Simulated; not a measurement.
# How the conductance of TiC/MgO/NbN changes with thickness, part 5 of 8

Aim: the conductance of TiC/MgO/NbN junctions as the barrier thickens. The lower electrode is TiC rock salt(111), the upper one NbN rock salt(111); the barrier is MgO rock salt(111) (O and Mg faces). In the first transport cell, after relaxation, the nearest pair of electrode and barrier is C–O at 1.33 Å, along the normal, at the lower face and Nb–Mg at 3.12 Å, at a slant, at the upper one. All share a net of side 3.033 Å, which strains the lower electrode by -0.9 %, the upper one by -3.0 % and the barrier by +0.9 %, against typed lattice constants near PBE's. The first steps treat the bulk electrodes alone.

PBE DFT, plane waves, PAW files (the session's first sound run).

So far, transmission at the Fermi level (a spin, zone mean): step 5 (the open system: T(E)) 4.7e-5; step 6 (conductance on a fine mesh, atomic planes in the barrier 4, gap between the …) 6.3e-4; step 7 (conductance on a fine mesh, 36 atoms) 7.2e-5. Also channels of the lower lead: step 5 0.354; step 7 0.31.

## 8. Conductance, atomic planes in the barrier 8, gap between the electrodes 12.42 Å

Level of this step: PBE DFT, plane waves, PAW files; ballistic transmission by layer matching between semi-infinite leads.

System of this step: TiC/MgO/NbN. The cell holds 38 atoms: 8 C, 7 Ti, 4 O, 4 Mg, 8 Nb and 7 N. Cell: a = 3.033 Å, b = 3.033 Å, c = 62.804 Å, α = 90.0°, β = 90.0°, γ = 120.0°. Regions: left electrode, 15 atoms (8 C and 7 Ti); barrier, 8 atoms (4 O and 4 Mg); right electrode, 15 atoms (8 Nb and 7 N). Vacuum lies along c.

Barrier layers are added or taken out in the middle, and the relaxed faces stay.

Input file input.yaml:

```yaml
crystal:
  lattice:
    - [3.033, 0.0, 0.0]
    - [-1.5165, 2.6266550497, 0.0]
    - [0.0, 0.0, 62.8036355321]
  atoms:
    - { symbol: C, position: [0.66666667, 0.33333333, 0.1114585157] }
    - { symbol: Ti, position: [0.0, 0.0, 0.1314921605] }
    - { symbol: C, position: [0.33333333, 0.66666667, 0.1515258052] }
    - { symbol: Ti, position: [0.66666667, 0.33333333, 0.1715594499] }
    - { symbol: C, position: [0.0, 0.0, 0.1915930946] }
    - { symbol: Ti, position: [0.33333333, 0.66666667, 0.2116267393] }
    - { symbol: C, position: [0.66666667, 0.33333333, 0.231660384] }
    - { symbol: Ti, position: [0.0, 0.0, 0.2516940287] }
    - { symbol: C, position: [0.33333333, 0.66666667, 0.2717276734] }
    - { symbol: Ti, position: [0.66666667, 0.33333333, 0.2917613181] }
    - { symbol: C, position: [0.0, 0.0, 0.3117949628] }
    - { symbol: Ti, position: [0.33333333, 0.66666667, 0.3318286075] }
    - { symbol: C, position: [0.66666667, 0.33333333, 0.3518622522] }
    - { symbol: Ti, position: [0.0, 0.0, 0.3718958969] }
    - { symbol: C, position: [0.33333333, 0.66666667, 0.3956241678] }
    - { symbol: O, position: [0.33333333, 0.66666667, 0.416814287] }
    - { symbol: Mg, position: [0.66666667, 0.33333333, 0.4346132725] }
    - { symbol: O, position: [0.0, 0.0, 0.4537481911] }
    - { symbol: Mg, position: [0.33333333, 0.66666667, 0.4738157731] }
    - { symbol: O, position: [0.66666667, 0.33333333, 0.4927397499] }
    - { symbol: Mg, position: [0.0, 0.0, 0.5128073318] }
    - { symbol: O, position: [0.33333333, 0.66666667, 0.5317313086] }
    - { symbol: Mg, position: [0.66666667, 0.33333333, 0.5523393954] }
    - { symbol: Nb, position: [0.0, 0.0, 0.5934333284] }
    - { symbol: "N", position: [0.33333333, 0.66666667, 0.6138434027] }
    - { symbol: Nb, position: [0.66666667, 0.33333333, 0.6349740243] }
    - { symbol: "N", position: [0.0, 0.0, 0.656104646] }
    - { symbol: Nb, position: [0.33333333, 0.66666667, 0.6772352676] }
    - { symbol: "N", position: [0.66666667, 0.33333333, 0.6983658893] }
    - { symbol: Nb, position: [0.0, 0.0, 0.719496511] }
    - { symbol: "N", position: [0.33333333, 0.66666667, 0.7406271326] }
    - { symbol: Nb, position: [0.66666667, 0.33333333, 0.7617577543] }
    - { symbol: "N", position: [0.0, 0.0, 0.7828883759] }
    - { symbol: Nb, position: [0.33333333, 0.66666667, 0.8040189976] }
    - { symbol: "N", position: [0.66666667, 0.33333333, 0.8251496193] }
    - { symbol: Nb, position: [0.0, 0.0, 0.8462802409] }
    - { symbol: "N", position: [0.33333333, 0.66666667, 0.8674108626] }
    - { symbol: Nb, position: [0.66666667, 0.33333333, 0.8885414843] }
kpoints:
  mp_grid: { grid: [12, 12, 1] }
scf:
  occupations: { method: fermi_dirac, width: 0.1 }
  max_iter: 150
hamiltonian:
  xc: pbe
output:
  transmission:
    kmesh: [30, 30]
    e_range: [-0.26, 0.27]
    de: 0.0375
    leads: [[6, 8], [30, 32]]
```

Launch:

```
dft run input.yaml --threads 4 --pin off --max-ram 12288MiB --backend cpu --events-out ev --progress --plain --runs-dir out
```

Numbers of over 12 decimals in the logs are rounded to 6 here.

The program printed:

```text
[...]
Crystal: 38 atoms, lattice volume = 500.334 Å³
Basis set: ecut = 420 eV, 9665 PW (Γ)
Bands: 198, of which v1, the nominal top of the filled ones, is band 160 counted from 1 (159 counted from 0)
Symmetry: 6 space group operations
[...]
k-points: 19 of 144 (time reversal used)
[...]
channels       : 3.100000e-1 a spin
[...]
slowest decay  : 0.0219 /Å at (0.3000, 0.0667)
[...]
filled         : 13.4 meV under the level at which it is neutral
    channels       : 1.606667e0 a spin
[...]
slowest decay  : 0.0122 /Å at (0.2333, 0.2333)
  junction   : crystal 0 to crystal 1, 15.71 to 45.03 Å
    transmission   : 6.858175e-6 a spin
[...]
resistance     : 1.4060e2 Ω µm² beyond half of each lead's own
[key lines of the parts left out:]
SCF converged after 13 iterations
Free energy (F): -68603.556693 eV
Fermi energy:    11.626299 eV
```

It took 3.6 min on 4 threads of Arm Neoverse V1, shared host; peak memory 3 GiB; 13 min of CPU time.

G = 7.1e9 S/m² (1/G = 141 Ω µm²), 0.097 times the step before of this kind. The largest error estimate is 36 %, from the leads' potential steps. In the worse lead the potential repeats within 33 meV, which the program flags as too much for a lead, so G carries that doubt.

## 9. Conductance on a fine mesh, atomic planes in the barrier 12, gap between the electrodes 17.32 Å

System of this step: TiC/MgO/NbN. The cell holds 42 atoms: 8 C, 7 Ti, 6 O, 6 Mg, 8 Nb and 7 N. Cell: a = 3.033 Å, b = 3.033 Å, c = 67.701 Å, α = 90.0°, β = 90.0°, γ = 120.0°. Regions: left electrode, 15 atoms (8 C and 7 Ti); barrier, 12 atoms (6 O and 6 Mg); right electrode, 15 atoms (8 Nb and 7 N). Vacuum lies along c.

Barrier layers are added or taken out in the middle, and the relaxed faces stay.

Input file input.yaml:

```yaml
crystal:
  lattice:
    - [3.033, 0.0, 0.0]
    - [-1.5165, 2.6266550497, 0.0]
    - [0.0, 0.0, 67.7012588214]
  atoms:
    - { symbol: C, position: [0.66666667, 0.33333333, 0.1033954187] }
    - { symbol: Ti, position: [0.0, 0.0, 0.1219797957] }
    - { symbol: C, position: [0.33333333, 0.66666667, 0.1405641728] }
    - { symbol: Ti, position: [0.66666667, 0.33333333, 0.1591485498] }
    - { symbol: C, position: [0.0, 0.0, 0.1777329268] }
    - { symbol: Ti, position: [0.33333333, 0.66666667, 0.1963173039] }
    - { symbol: C, position: [0.66666667, 0.33333333, 0.2149016809] }
    - { symbol: Ti, position: [0.0, 0.0, 0.233486058] }
    - { symbol: C, position: [0.33333333, 0.66666667, 0.252070435] }
    - { symbol: Ti, position: [0.66666667, 0.33333333, 0.2706548121] }
    - { symbol: C, position: [0.0, 0.0, 0.2892391891] }
    - { symbol: Ti, position: [0.33333333, 0.66666667, 0.3078235661] }
    - { symbol: C, position: [0.66666667, 0.33333333, 0.3264079432] }
    - { symbol: Ti, position: [0.0, 0.0, 0.3449923202] }
    - { symbol: C, position: [0.33333333, 0.66666667, 0.367004048] }
    - { symbol: O, position: [0.33333333, 0.66666667, 0.3866612382] }
    - { symbol: Mg, position: [0.66666667, 0.33333333, 0.4031726151] }
    - { symbol: O, position: [0.0, 0.0, 0.4209232814] }
    - { symbol: Mg, position: [0.33333333, 0.66666667, 0.4395391406] }
    - { symbol: O, position: [0.66666667, 0.33333333, 0.457094125] }
    - { symbol: Mg, position: [0.0, 0.0, 0.4757099842] }
    - { symbol: O, position: [0.33333333, 0.66666667, 0.4932649686] }
    - { symbol: Mg, position: [0.66666667, 0.33333333, 0.5118808278] }
    - { symbol: O, position: [0.0, 0.0, 0.5294358122] }
    - { symbol: Mg, position: [0.33333333, 0.66666667, 0.5480516714] }
    - { symbol: O, position: [0.66666667, 0.33333333, 0.5656066558] }
    - { symbol: Mg, position: [0.0, 0.0, 0.5847239189] }
    - { symbol: Nb, position: [0.33333333, 0.66666667, 0.6228450474] }
    - { symbol: "N", position: [0.66666667, 0.33333333, 0.6417786224] }
    - { symbol: Nb, position: [0.0, 0.0, 0.6613806193] }
    - { symbol: "N", position: [0.33333333, 0.66666667, 0.6809826161] }
    - { symbol: Nb, position: [0.66666667, 0.33333333, 0.700584613] }
    - { symbol: "N", position: [0.0, 0.0, 0.7201866098] }
    - { symbol: Nb, position: [0.33333333, 0.66666667, 0.7397886066] }
    - { symbol: "N", position: [0.66666667, 0.33333333, 0.7593906035] }
    - { symbol: Nb, position: [0.0, 0.0, 0.7789926003] }
    - { symbol: "N", position: [0.33333333, 0.66666667, 0.7985945971] }
    - { symbol: Nb, position: [0.66666667, 0.33333333, 0.818196594] }
    - { symbol: "N", position: [0.0, 0.0, 0.8377985908] }
    - { symbol: Nb, position: [0.33333333, 0.66666667, 0.8574005877] }
    - { symbol: "N", position: [0.66666667, 0.33333333, 0.8770025845] }
    - { symbol: Nb, position: [0.0, 0.0, 0.8966045813] }
kpoints:
  mp_grid: { grid: [12, 12, 1] }
scf:
  occupations: { method: fermi_dirac, width: 0.1 }
  max_iter: 150
hamiltonian:
  xc: pbe
output:
  transmission:
    kmesh: [30, 30]
    e_range: [-0.26, 0.27]
    de: 0.0375
    leads: [[6, 8], [34, 36]]
```

The program printed:

```text
[...]
Crystal: 42 atoms, lattice volume = 539.352 Å³
Basis set: ecut = 420 eV, 10427 PW (Γ)
Bands: 218, of which v1, the nominal top of the filled ones, is band 176 counted from 1 (175 counted from 0)
Symmetry: 6 space group operations
[...]
k-points: 19 of 144 (time reversal used)
[...]
channels       : 3.100000e-1 a spin
[...]
slowest decay  : 0.0219 /Å at (0.3000, 0.0667)
[...]
filled         : 13.4 meV under the level at which it is neutral
    channels       : 1.606667e0 a spin
[...]
slowest decay  : 0.0122 /Å at (0.2333, 0.2333)
  junction   : crystal 0 to crystal 1, 15.71 to 49.93 Å
    transmission   : 2.464904e-7 a spin
[...]
resistance     : 4.0201e3 Ω µm² beyond half of each lead's own
[key lines of the parts left out:]
SCF converged after 13 iterations
Free energy (F): -73591.822520 eV
Fermi energy:    11.579773 eV
```

Wall time 4.2 min (4 threads); peak memory 3.5 GiB.

G = 2.5e8 S/m² (1/G = 4020 Ω µm²), 0.035 times the step before of this kind. The largest error estimate is 31 %, from the mesh across the current. In the worse lead the potential repeats within 33 meV, which the program flags as too much for a lead, so G carries that doubt.

## 10. Conductance, atomic planes in the barrier 14, gap between the electrodes 19.77 Å

System of this step: TiC/MgO/NbN. The cell holds 44 atoms: 8 C, 7 Ti, 7 O, 7 Mg, 8 Nb and 7 N. Cell: a = 3.033 Å, b = 3.033 Å, c = 70.150 Å, α = 90.0°, β = 90.0°, γ = 120.0°. Regions: left electrode, 15 atoms (8 C and 7 Ti); barrier, 14 atoms (7 O and 7 Mg); right electrode, 15 atoms (8 Nb and 7 N). Vacuum lies along c.

Barrier layers are added or taken out in the middle, and the relaxed faces stay.

Input file input.yaml:

```yaml
crystal:
  lattice:
    - [3.033, 0.0, 0.0]
    - [-1.5165, 2.6266550497, 0.0]
    - [0.0, 0.0, 70.1500704661]
  atoms:
    - { symbol: C, position: [0.66666667, 0.33333333, 0.0997860723] }
    - { symbol: Ti, position: [0.0, 0.0, 0.1177217024] }
    - { symbol: C, position: [0.33333333, 0.66666667, 0.1356573326] }
    - { symbol: Ti, position: [0.66666667, 0.33333333, 0.1535929628] }
    - { symbol: C, position: [0.0, 0.0, 0.1715285929] }
    - { symbol: Ti, position: [0.33333333, 0.66666667, 0.1894642231] }
    - { symbol: C, position: [0.66666667, 0.33333333, 0.2073998533] }
    - { symbol: Ti, position: [0.0, 0.0, 0.2253354834] }
    - { symbol: C, position: [0.33333333, 0.66666667, 0.2432711136] }
    - { symbol: Ti, position: [0.66666667, 0.33333333, 0.2612067438] }
    - { symbol: C, position: [0.0, 0.0, 0.279142374] }
    - { symbol: Ti, position: [0.33333333, 0.66666667, 0.2970780041] }
    - { symbol: C, position: [0.66666667, 0.33333333, 0.3150136343] }
    - { symbol: Ti, position: [0.0, 0.0, 0.3329492645] }
    - { symbol: C, position: [0.33333333, 0.66666667, 0.3541926027] }
    - { symbol: O, position: [0.33333333, 0.66666667, 0.3731635961] }
    - { symbol: Mg, position: [0.66666667, 0.33333333, 0.3890985908] }
    - { symbol: O, position: [0.0, 0.0, 0.4062296136] }
    - { symbol: Mg, position: [0.33333333, 0.66666667, 0.4241956269] }
    - { symbol: O, position: [0.66666667, 0.33333333, 0.4411377987] }
    - { symbol: Mg, position: [0.0, 0.0, 0.459103812] }
    - { symbol: O, position: [0.33333333, 0.66666667, 0.4760459838] }
    - { symbol: Mg, position: [0.66666667, 0.33333333, 0.4940119971] }
    - { symbol: O, position: [0.0, 0.0, 0.5109541689] }
    - { symbol: Mg, position: [0.33333333, 0.66666667, 0.5289201822] }
    - { symbol: O, position: [0.66666667, 0.33333333, 0.545862354] }
    - { symbol: Mg, position: [0.0, 0.0, 0.5638283673] }
    - { symbol: O, position: [0.33333333, 0.66666667, 0.5807705391] }
    - { symbol: Mg, position: [0.66666667, 0.33333333, 0.5992204532] }
    - { symbol: Nb, position: [0.0, 0.0, 0.6360108423] }
    - { symbol: "N", position: [0.33333333, 0.66666667, 0.6542834806] }
    - { symbol: Nb, position: [0.66666667, 0.33333333, 0.6732012073] }
    - { symbol: "N", position: [0.0, 0.0, 0.692118934] }
    - { symbol: Nb, position: [0.33333333, 0.66666667, 0.7110366607] }
    - { symbol: "N", position: [0.66666667, 0.33333333, 0.7299543874] }
    - { symbol: Nb, position: [0.0, 0.0, 0.7488721141] }
    - { symbol: "N", position: [0.33333333, 0.66666667, 0.7677898408] }
    - { symbol: Nb, position: [0.66666667, 0.33333333, 0.7867075675] }
    - { symbol: "N", position: [0.0, 0.0, 0.8056252942] }
    - { symbol: Nb, position: [0.33333333, 0.66666667, 0.8245430209] }
    - { symbol: "N", position: [0.66666667, 0.33333333, 0.8434607476] }
    - { symbol: Nb, position: [0.0, 0.0, 0.8623784743] }
    - { symbol: "N", position: [0.33333333, 0.66666667, 0.881296201] }
    - { symbol: Nb, position: [0.66666667, 0.33333333, 0.9002139277] }
kpoints:
  mp_grid: { grid: [12, 12, 1] }
scf:
  occupations: { method: fermi_dirac, width: 0.1 }
  max_iter: 150
hamiltonian:
  xc: pbe
output:
  transmission:
    kmesh: [30, 30]
    e_range: [-0.26, 0.27]
    de: 0.0375
    leads: [[6, 8], [36, 38]]
```

The program printed:

```text
[...]
Crystal: 44 atoms, lattice volume = 558.861 Å³
Basis set: ecut = 420 eV, 10783 PW (Γ)
Bands: 228, of which v1, the nominal top of the filled ones, is band 184 counted from 1 (183 counted from 0)
Symmetry: 6 space group operations
[...]
k-points: 19 of 144 (time reversal used)
[...]
channels       : 3.033333e-1 a spin
[...]
slowest decay  : 0.0053 /Å at (0.1667, 0.0000)
[...]
filled         : 13.4 meV under the level at which it is neutral
    channels       : 1.606667e0 a spin
[...]
slowest decay  : 0.0122 /Å at (0.2333, 0.2333)
  junction   : crystal 0 to crystal 1, 15.91 to 52.38 Å
    transmission   : 5.870936e-8 a spin
[...]
resistance     : 1.6821e4 Ω µm² beyond half of each lead's own
[key lines of the parts left out:]
SCF converged after 13 iterations
Free energy (F): -76085.955279 eV
Fermi energy:    11.558986 eV
```

It took 4.6 min on 4 threads; peak memory 3.7 GiB; 17 min of CPU time.

One spin. Transmission, zone mean against energy, zero at the Fermi level:

| energy (eV) | transmission, zone mean |
| --- | --- |
| -0.260 | 2.2e-8 |
| -0.223 | 2.4e-8 |
| -0.185 | 2.7e-8 |
| -0.147 | 3.1e-8 |
| -0.110 | 3.6e-8 |
| -0.072 | 4.2e-8 |
| -0.035 | 4.9e-8 |
| 0.003 | 5.9e-8 |
| 0.040 | 7.2e-8 |
| 0.077 | 9.1e-8 |
| 0.115 | 1.2e-7 |
| 0.152 | 1.5e-7 |
| 0.190 | 1.6e-7 |
| 0.228 | 1.6e-7 |
| 0.265 | 1.9e-7 |

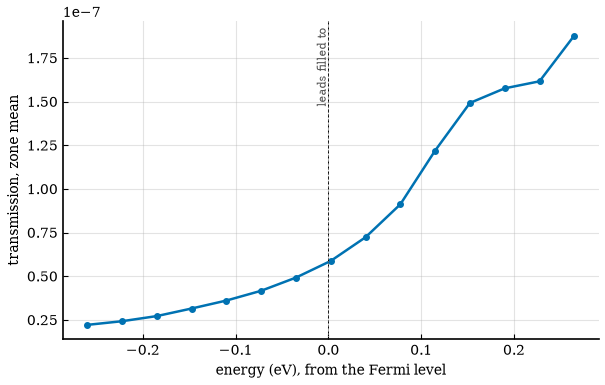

Transmission, zone mean, plotted against energy.

G = 5.9e7 S/m² (1/G = 16821 Ω µm²), 0.24 times the step before of this kind. The largest error estimate is 36 %, from the mesh across the current. In the worse lead the potential repeats within 33 meV, which the program flags as too much for a lead, so G carries that doubt.

## 11. Conductance on a fine mesh, atomic planes in the barrier 16, gap between the electrodes 22.22 Å

System of this step: TiC/MgO/NbN. The cell holds 46 atoms: 8 C, 7 Ti, 8 O, 8 Mg, 8 Nb and 7 N. Cell: a = 3.033 Å, b = 3.033 Å, c = 72.599 Å, α = 90.0°, β = 90.0°, γ = 120.0°. Regions: left electrode, 15 atoms (8 C and 7 Ti); barrier, 16 atoms (8 O and 8 Mg); right electrode, 15 atoms (8 Nb and 7 N). Vacuum lies along c.

Barrier layers are added or taken out in the middle, and the relaxed faces stay.

Input file input.yaml:

```yaml
crystal:
  lattice:
    - [3.033, 0.0, 0.0]
    - [-1.5165, 2.6266550497, 0.0]
    - [0.0, 0.0, 72.5988821107]
  atoms:
    - { symbol: C, position: [0.66666667, 0.33333333, 0.0964202175] }
    - { symbol: Ti, position: [0.0, 0.0, 0.1137508661] }
    - { symbol: C, position: [0.33333333, 0.66666667, 0.1310815148] }
    - { symbol: Ti, position: [0.66666667, 0.33333333, 0.1484121635] }
    - { symbol: C, position: [0.0, 0.0, 0.1657428122] }
    - { symbol: Ti, position: [0.33333333, 0.66666667, 0.1830734608] }
    - { symbol: C, position: [0.66666667, 0.33333333, 0.2004041095] }
    - { symbol: Ti, position: [0.0, 0.0, 0.2177347582] }
    - { symbol: C, position: [0.33333333, 0.66666667, 0.2350654069] }
    - { symbol: Ti, position: [0.66666667, 0.33333333, 0.2523960556] }
    - { symbol: C, position: [0.0, 0.0, 0.2697267042] }
    - { symbol: Ti, position: [0.33333333, 0.66666667, 0.2870573529] }
    - { symbol: C, position: [0.66666667, 0.33333333, 0.3043880016] }
    - { symbol: Ti, position: [0.0, 0.0, 0.3217186503] }
    - { symbol: C, position: [0.33333333, 0.66666667, 0.3422454357] }
    - { symbol: O, position: [0.33333333, 0.66666667, 0.3605765241] }
    - { symbol: Mg, position: [0.66666667, 0.33333333, 0.3759740201] }
    - { symbol: O, position: [0.0, 0.0, 0.3925272014] }
    - { symbol: Mg, position: [0.33333333, 0.66666667, 0.4098872084] }
    - { symbol: O, position: [0.66666667, 0.33333333, 0.4262579087] }
    - { symbol: Mg, position: [0.0, 0.0, 0.4436179157] }
    - { symbol: O, position: [0.33333333, 0.66666667, 0.459988616] }
    - { symbol: Mg, position: [0.66666667, 0.33333333, 0.477348623] }
    - { symbol: O, position: [0.0, 0.0, 0.4937193233] }
    - { symbol: Mg, position: [0.33333333, 0.66666667, 0.5110793304] }
    - { symbol: O, position: [0.66666667, 0.33333333, 0.5274500307] }
    - { symbol: Mg, position: [0.0, 0.0, 0.5448100377] }
    - { symbol: O, position: [0.33333333, 0.66666667, 0.561180738] }
    - { symbol: Mg, position: [0.66666667, 0.33333333, 0.578540745] }
    - { symbol: O, position: [0.0, 0.0, 0.5949114453] }
    - { symbol: Mg, position: [0.33333333, 0.66666667, 0.6127390308] }
    - { symbol: Nb, position: [0.66666667, 0.33333333, 0.648288454] }
    - { symbol: "N", position: [0.0, 0.0, 0.6659447433] }
    - { symbol: Nb, position: [0.33333333, 0.66666667, 0.6842243617] }
    - { symbol: "N", position: [0.66666667, 0.33333333, 0.7025039801] }
    - { symbol: Nb, position: [0.0, 0.0, 0.7207835985] }
    - { symbol: "N", position: [0.33333333, 0.66666667, 0.7390632169] }
    - { symbol: Nb, position: [0.66666667, 0.33333333, 0.7573428353] }
    - { symbol: "N", position: [0.0, 0.0, 0.7756224537] }
    - { symbol: Nb, position: [0.33333333, 0.66666667, 0.7939020721] }
    - { symbol: "N", position: [0.66666667, 0.33333333, 0.8121816905] }
    - { symbol: Nb, position: [0.0, 0.0, 0.8304613089] }
    - { symbol: "N", position: [0.33333333, 0.66666667, 0.8487409273] }
    - { symbol: Nb, position: [0.66666667, 0.33333333, 0.8670205457] }
    - { symbol: "N", position: [0.0, 0.0, 0.8853001641] }
    - { symbol: Nb, position: [0.33333333, 0.66666667, 0.9035797825] }
kpoints:
  mp_grid: { grid: [12, 12, 1] }
scf:
  occupations: { method: fermi_dirac, width: 0.1 }
  max_iter: 150
hamiltonian:
  xc: pbe
output:
  transmission:
    kmesh: [30, 30]
    e_range: [-0.26, 0.27]
    de: 0.0375
    leads: [[6, 8], [38, 40]]
```

The program printed:

```text
[...]
Crystal: 46 atoms, lattice volume = 578.370 Å³
Basis set: ecut = 420 eV, 11175 PW (Γ)
Bands: 238, of which v1, the nominal top of the filled ones, is band 192 counted from 1 (191 counted from 0)
Symmetry: 6 space group operations
[...]
k-points: 19 of 144 (time reversal used)
[...]
channels       : 3.100000e-1 a spin
[...]
slowest decay  : 0.0218 /Å at (0.3000, 0.0667)
[...]
filled         : 13.4 meV under the level at which it is neutral
    channels       : 1.606667e0 a spin
[...]
slowest decay  : 0.0122 /Å at (0.2333, 0.2333)
  junction   : crystal 0 to crystal 1, 15.71 to 54.83 Å
    transmission   : 1.460765e-8 a spin
[...]
resistance     : 6.7323e4 Ω µm² beyond half of each lead's own
[key lines of the parts left out:]
SCF converged after 13 iterations
Free energy (F): -78580.088615 eV
Fermi energy:    11.539603 eV
```

Run time: 5.4 min. Hardware: 4 threads; peak memory 4 GiB; 20 min of CPU time.

One spin. The transmission, zone mean by energy, zero at the Fermi level:

| energy (eV) | transmission, zone mean |
| --- | --- |
| -0.260 | 4.8e-9 |
| -0.223 | 5.3e-9 |
| -0.185 | 6.1e-9 |
| -0.147 | 7.1e-9 |
| -0.110 | 8.4e-9 |
| -0.072 | 9.9e-9 |
| -0.035 | 1.2e-8 |
| 0.003 | 1.5e-8 |
| 0.040 | 1.8e-8 |
| 0.077 | 2.4e-8 |
| 0.115 | 3.3e-8 |
| 0.152 | 4.1e-8 |
| 0.190 | 4.5e-8 |
| 0.228 | 4.7e-8 |
| 0.265 | 5.5e-8 |

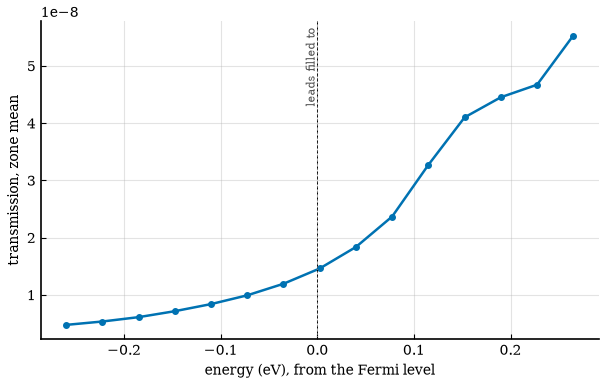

Transmission, zone mean, plotted against energy.

G = 1.5e7 S/m² (1/G = 67322 Ω µm²), 0.25 times the step before of this kind. The largest error estimate is 39 %, from the mesh across the current. In the worse lead the potential repeats within 33 meV, which the program flags as too much for a lead, so G carries that doubt.

(Part 5 of 8 ends here.)

[Logs are printed without paths, hosts, clocks, repeated set-up lines and the standing remarks that a program may print on its own settings, such as how far it seeks lower states.]

[Hosts, paths, dates, database ids (printed as entryN), source tags and the programs' standing remarks are cut or masked in the printed files.]
